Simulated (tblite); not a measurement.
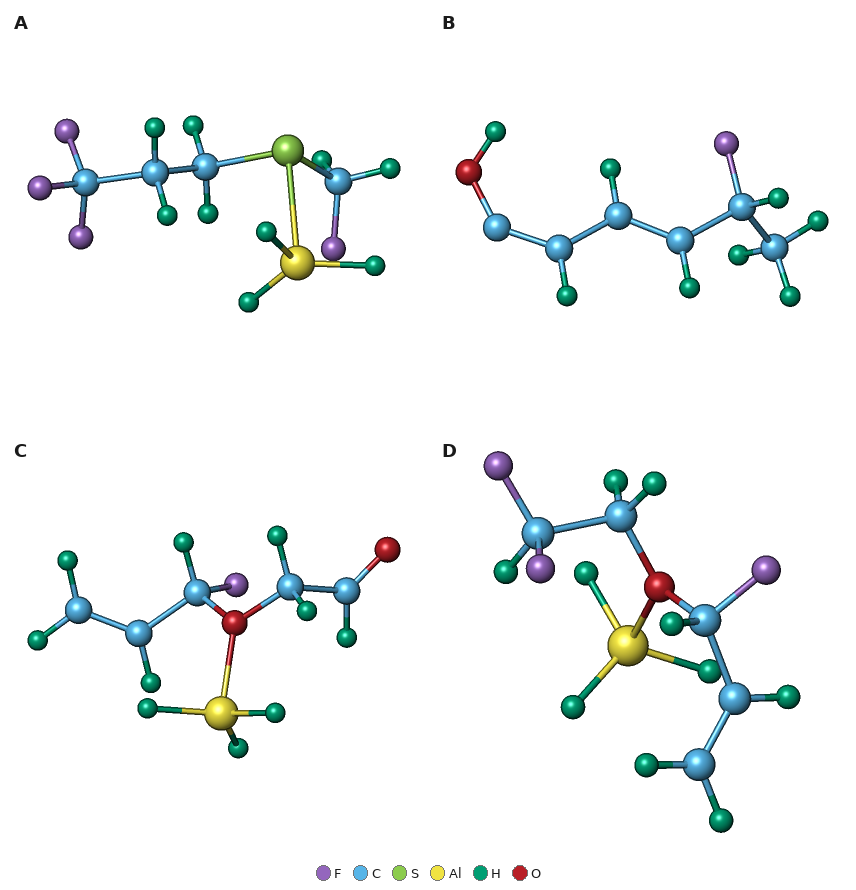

Figure made from data computed with tblite.

**Match each picture to its SMILES.**
(1) C=C[C@H](F)[O+]([AlH3-])CC=O
(2) C=C[C@@H](F)[O+]([AlH3-])CC(F)F
(3) C[C@@H](F)/C=C/C=[C]\O
(4) FC[S@+]([AlH3-])CCC(F)(F)F

A is (4), B is (3), C is (1), D is (2).

Run times: 4 timed runs behind this (inputs of 16 to 20 atoms) needed 0.94 to 4 s of wall time each, on one thread of AMD EPYC. The hosts were shared with other jobs.
